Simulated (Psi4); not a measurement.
# HSE06/6-31G(d) (spherical functions) run of CH3F3Si (methyltrifluorosilane)

What is the energy change on altering one bond length of CH3F3Si (methyltrifluorosilane) at HSE06/6-31G* (spherical functions)? 

Program for the calculation: Psi4 1.11.

2 further runs of the same task are left out: 2 set aside as unsound or not needed.

## Step 1: Starting point

CH3F3Si has 8 atoms, charge 0, and is taken as a singlet. As SMILES, `C[Si](F)(F)F`. The shape is that of a PBE0-D4/def2-TZVP optimisation.

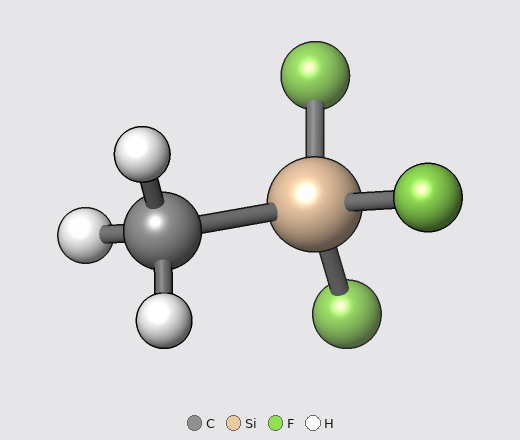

Viewed from a chosen angle; carbon grey, silicon light orange, fluorine green, hydrogen white.

## Step 2: Energy and gradient at HSE06/6-31G(d) (spherical functions)

Contents of ch3f3si.json:

```json
{
  "schema_name": "qcschema_input",
  "schema_version": 1,
  "molecule": {
    "schema_name": "qcschema_molecule",
    "schema_version": 2,
    "symbols": ["C", "Si", "F", "F", "F", "H", "H", "H"],
    "geometry": [-1.52179645, -0.34525296, 0.99021649, 1.32809952, 0.26739625, -0.862471, 3.72918553, -1.03405814, 0.33863892, 1.07601006, -0.76155963, -3.65170676, 1.91618229, 3.18607825, -1.05408923, -1.89388352, -2.37198423, 1.09509629, -1.30447794, 0.37775625, 2.9103672, -3.15546468, 0.57390982, 0.1283124],
    "molecular_charge": 0,
    "molecular_multiplicity": 1,
    "fix_symmetry": "c1"
  },
  "driver": "gradient",
  "model": {
    "method": "hse06",
    "basis": "6-31G*"
  },
  "keywords": {
    "puream": true,
    "e_convergence": 1e-09,
    "d_convergence": 1e-08,
    "scf_type": "pk",
    "dft_radial_points": 99,
    "dft_spherical_points": 590
  }
}
```

Started as:

```console
$ psi4 --qcschema ch3f3si.json -n 1 --memory 1600MB
```

stdout, shortened:

```text
[...]
  Running in c1 symmetry.
[...]
  Nuclear repulsion =  263.834403678802005
[...]
  Multiplicity = 1
[...]
  Nalpha       = 25
  Nbeta        = 25
[...]
    Number of basis functions: 80
[...]
   @RKS iter   1:  -628.47735762868695   -4.06084e-01   9.38253e-03 ADIIS/DIIS
[...]
   @RKS iter  10:  -628.70754043015268    7.16227e-12   7.67458e-09 DIIS
[...]
    Orbital Energies [Eh]
    ---------------------
    Doubly Occupied:
       1A    -66.343568     2A    -24.768544     3A    -24.768517
       4A    -24.768499     5A    -10.220966     6A     -5.405468
       7A     -3.741014     8A     -3.741013     9A     -3.737168
      10A     -1.231896    11A     -1.203486    12A     -1.203461
      13A     -0.735938    14A     -0.574042    15A     -0.506615
      16A     -0.506604    17A     -0.479945    18A     -0.450784
      19A     -0.450777    20A     -0.439294    21A     -0.439280
      22A     -0.412487    23A     -0.412470    24A     -0.409248
      25A     -0.360417
[...]
  @RKS Final Energy:  -628.70754043015268
   => Energetics <=
    Nuclear Repulsion Energy =            263.8344036788020048
    One-Electron Energy =               -1398.0501148743558133
    Two-Electron Energy =                 550.7203959152270727
    DFT Exchange-Correlation Energy =     -45.2122251498258123
    Empirical Dispersion Energy =           0.0000000000000000
    VV10 Nonlocal Energy =                  0.0000000000000000
    Total Energy =                       -628.7075404301526760
[...]
 Multipole Moments:
 ------------------------------------------------------------------------------------
     Multipole            Electronic (a.u.)      Nuclear  (a.u.)        Total (a.u.)
 ------------------------------------------------------------------------------------
 L = 1.  Multiply by 2.5417464519 to convert [e a0] to [Debye]
 Dipole X            :          5.7332260           -6.4951306           -0.7619046
 Dipole Y            :          1.2325790           -1.3962588           -0.1636798
 Dipole Z            :         -3.7273170            4.2228542            0.4955372
 Magnitude           :                                                    0.9234971
[...]
  -Total Gradient:
     Atom            X                  Y                   Z
    ------   -----------------  -----------------  -----------------
       1        0.001525930352     0.000362072519    -0.001039764854
       2        0.005531591539     0.001231868903    -0.003549564111
       3       -0.009496371676     0.005355450803    -0.005094459404
       4        0.001294359383     0.004230471766     0.011121984101
       5       -0.002064692224    -0.011782429499     0.000594614366
       6        0.000920875084     0.001443185161    -0.000504618757
       7        0.000553203049    -0.000329059853    -0.001685056219
       8        0.001761611884    -0.000455558383     0.000121066301
[...]
```

The result, in JSON:

```text
{
 "driver": "gradient",
 "model": {
  "method": "hse06",
  "basis": "6-31G*"
 },
 "success": true,
 "return_result": [0.00152593035199226, 0.0003620725186326817, -0.0010397648541609836, 0.005531591539046671, 0.001231868903254836, -0.0035495641110312413, -0.009496371676472326, 0.005355450802780354, -0.0050944594042035135, 0.0012943593826884627, 0.004230471766362001, 0.011121984101170657, -0.0020646922240308632, -0.011782429498741004, 0.0005946143658886009, 0.0009208750844244273, 0.0014431851609935098, -0.0005046187566883267, 0.0005532030490520545, -0.00032905985257458, -0.0016850562191346175, 0.00176161188441748, -0.0004555583828676213, 0.00012106630107215632],
 "properties": {
  "calcinfo_nbasis": 80,
  "calcinfo_nmo": 80,
  "calcinfo_nalpha": 25,
  "calcinfo_nbeta": 25,
  "calcinfo_natom": 8,
  "nuclear_repulsion_energy": 263.834403678802,
  "return_energy": -628.7075404301527,
  "return_gradient": [0.00152593035199226, 0.0003620725186326817, -0.0010397648541609836, 0.005531591539046671, 0.001231868903254836, -0.0035495641110312413, -0.009496371676472326, 0.005355450802780354, -0.0050944594042035135, 0.0012943593826884627, 0.004230471766362001, 0.011121984101170657, -0.0020646922240308632, -0.011782429498741004, 0.0005946143658886009, 0.0009208750844244273, 0.0014431851609935098, -0.0005046187566883267, 0.0005532030490520545, -0.00032905985257458, -0.0016850562191346175, 0.00176161188441748, -0.0004555583828676213, 0.00012106630107215632],
  "scf_one_electron_energy": -1398.0501148743558,
  "scf_two_electron_energy": 550.7203959152271,
  "scf_xc_energy": -45.21222514982581,
  "scf_dipole_moment": [-0.7619046309346915, -0.1636798136706501, 0.4955371884099291],
  "scf_total_energy": -628.7075404301527,
  "scf_total_gradient": [0.00152593035199226, 0.0003620725186326817, -0.0010397648541609836, 0.005531591539046671, 0.001231868903254836, -0.0035495641110312413, -0.009496371676472326, 0.005355450802780354, -0.0050944594042035135, 0.0012943593826884627, 0.004230471766362001, 0.011121984101170657, -0.0020646922240308632, -0.011782429498741004, 0.0005946143658886009, 0.0009208750844244273, 0.0014431851609935098, -0.0005046187566883267, 0.0005532030490520545, -0.00032905985257458, -0.0016850562191346175, 0.00176161188441748, -0.0004555583828676213, 0.00012106630107215632],
  "scf_iterations": 10
 }
}
```

Wall time 37 s (1 thread of Intel Xeon Platinum 8488C (Sapphire Rapids), shared host); peak memory 1.2 GiB.

## Step 3: The distorted shape: a single-point energy at HSE06/6-31G(d) (spherical functions)

Contents of ch3f3si.xyz:

```xyz
8
CH3F3Si
C     -1.821778     0.368259     0.015521
Si    -0.313678     0.692459    -0.964879
F      1.973400    -0.547200     0.179200
F     -0.447078     0.147959    -2.440879
F     -0.002478     2.236959    -1.066279
H     -2.018678    -0.704241     0.071021
H     -1.706778     0.750859     1.031621
H     -2.686278     0.854659    -0.440579
```

Contents of calc.py:

```python
import psi4

psi4.set_memory(1600000000)
psi4.set_num_threads(1)
psi4.core.set_output_file('ch3f3si.out', False)

with open('ch3f3si.xyz') as f:
    atoms = ''.join(f.readlines()[2:])
geom = psi4.geometry('0 1\n' + atoms + 'symmetry c1\nno_reorient\nno_com')

psi4.set_options({
    'puream': True,
    'e_convergence': 1e-09,
    'd_convergence': 1e-08,
    'scf_type': 'pk',
    'dft_radial_points': 99,
    'dft_spherical_points': 590,
})

e_tot = psi4.energy("hse06/6-31G*", molecule=geom)
print(f'hse06/6-31G* energy: {e_tot:.10f} Eh')
```

Started as:

```console
$ python calc.py
```

ch3f3si.out, shortened:

```text
[...]
  Running in c1 symmetry.
[...]
  Nuclear repulsion =  231.088403406330514
[...]
  Multiplicity = 1
[...]
  Nalpha       = 25
  Nbeta        = 25
[...]
    Number of basis functions: 80
[...]
   @RKS iter   1:  -628.15622656057610   -4.96523e-01   1.09512e-02 DIIS/ADIIS
[...]
   @RKS iter  14:  -628.50440532676464    7.27596e-12   4.04822e-09 DIIS
[...]
    Orbital Energies [Eh]
    ---------------------
    Doubly Occupied:
       1A    -66.409723     2A    -24.817963     3A    -24.817925
       4A    -24.630687     5A    -10.267485     6A     -5.468931
       7A     -3.804665     8A     -3.803721     9A     -3.800247
      10A     -1.268218    11A     -1.248749    12A     -0.999917
      13A     -0.777482    14A     -0.604822    15A     -0.543194
      16A     -0.511396    17A     -0.509365    18A     -0.481928
      19A     -0.468789    20A     -0.466329    21A     -0.452316
      22A     -0.421575    23A     -0.275824    24A     -0.260479
      25A     -0.260145
[...]
  @RKS Final Energy:  -628.50440532676464
   => Energetics <=
    Nuclear Repulsion Energy =            231.0884034063305137
    One-Electron Energy =               -1332.1247985179318221
    Two-Electron Energy =                 517.6033510493149379
    DFT Exchange-Correlation Energy =     -45.0713612644783197
    Empirical Dispersion Energy =           0.0000000000000000
    VV10 Nonlocal Energy =                  0.0000000000000000
    Total Energy =                       -628.5044053267646404
[...]
 Multipole Moments:
 ------------------------------------------------------------------------------------
     Multipole            Electronic (a.u.)      Nuclear  (a.u.)        Total (a.u.)
 ------------------------------------------------------------------------------------
 L = 1.  Multiply by 2.5417464519 to convert [e a0] to [Debye]
 Dipole X            :         12.7994126          -15.1542769           -2.3548644
 Dipole Y            :        -54.8705232           55.4534821            0.5829589
 Dipole Z            :         80.5764366          -80.7002610           -0.1238243
 Magnitude           :                                                    2.4291068
[...]
```

The script printed:

```text
hse06/6-31G* energy: -628.5044053268 Eh
```

It took 36 s on 1 thread of Intel Xeon Platinum 8488C (Sapphire Rapids), shared host; peak memory 1.1 GiB.

## Step 4: Summary of results

At HSE06/6-31G* (spherical functions):

```
                                                          quantity          value
                                         first shape: total energy  -628.70754 Eh
                                        first shape: dipole moment         2.35 D
                                          first shape: HOMO energy       -9.81 eV
                                          first shape: LUMO energy        1.34 eV
                                        first shape: HOMO–LUMO gap       11.14 eV
                             first shape: largest force on an atom     0.619 eV/Å
                                     distorted shape: total energy  -628.50441 Eh
                                    distorted shape: dipole moment         6.17 D
                                      distorted shape: HOMO energy       -7.08 eV
                                      distorted shape: LUMO energy       -3.91 eV
                                    distorted shape: HOMO–LUMO gap        3.17 eV
energy change with the Si2–F3 bond stretched from 1.579 to 2.842 Å       5.528 eV
```

One bond (distorted shape) is far stretched, which a spin-restricted single reference describes badly; a broken-symmetry solution may lie lower. With the Si2–F3 bond stretched from 1.579 to 2.842 Å the energy rises by 5.53 eV (127 kcal/mol). The first shape isn't relaxed at this level, so the change isn't measured from a minimum. A restricted reference can't describe the breaking bond well at this length. The largest force (first shape) is 0.62 eV/Å: the shape isn't a stationary point for this species at this level.
